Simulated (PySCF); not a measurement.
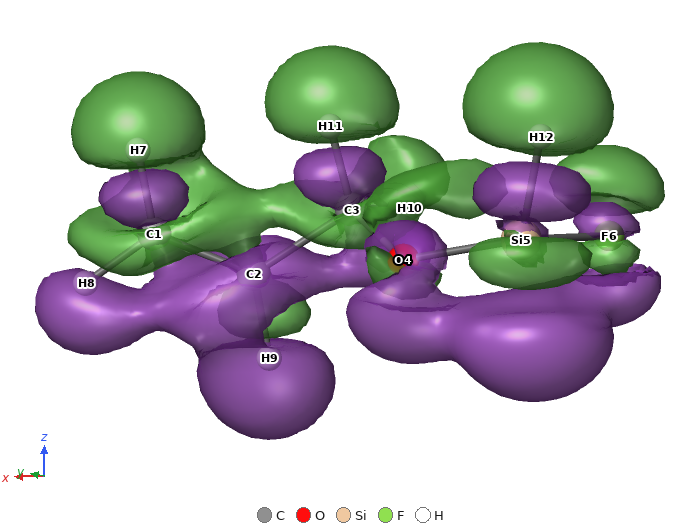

Figure. C3H6FOSi, doublet, SMILES `C=CCO[SiH]F`. Change of the electron density in a uniform field of 0.26 V/Å, surfaces at ±0.0015 e/Å³ (purple: gain, green: loss).

PySCF calculation, TPSSh/def2-SVPD, gas phase; geometry: GFN2-xTB. No frequency check shows the geometry to be a minimum. The stability of the open-shell solution wasn't checked. GFN2-xTB doesn't know the spin state, so this open-shell geometry is rough.

Along which Cartesian direction does the field point?

Answer. Along +z: electrons gather on the −z side, against the field.

How large is the response?

Answer. The induced dipole is 0.77 D (along the field); α along this axis, from the fields in both directions, is 61 bohr³ (9.0 Å³).

Which atoms gain and lose the most charge?

Answer. Electrons gather most on Si5 (Hirshfeld charge changes by −0.013 e) and leave H12 most (+0.011 e); 0.077 electrons are displaced in all.

Run time: 5.7 min on 1 thread of Arm Neoverse V1, on a shared host, peak memory 0.93 GiB.
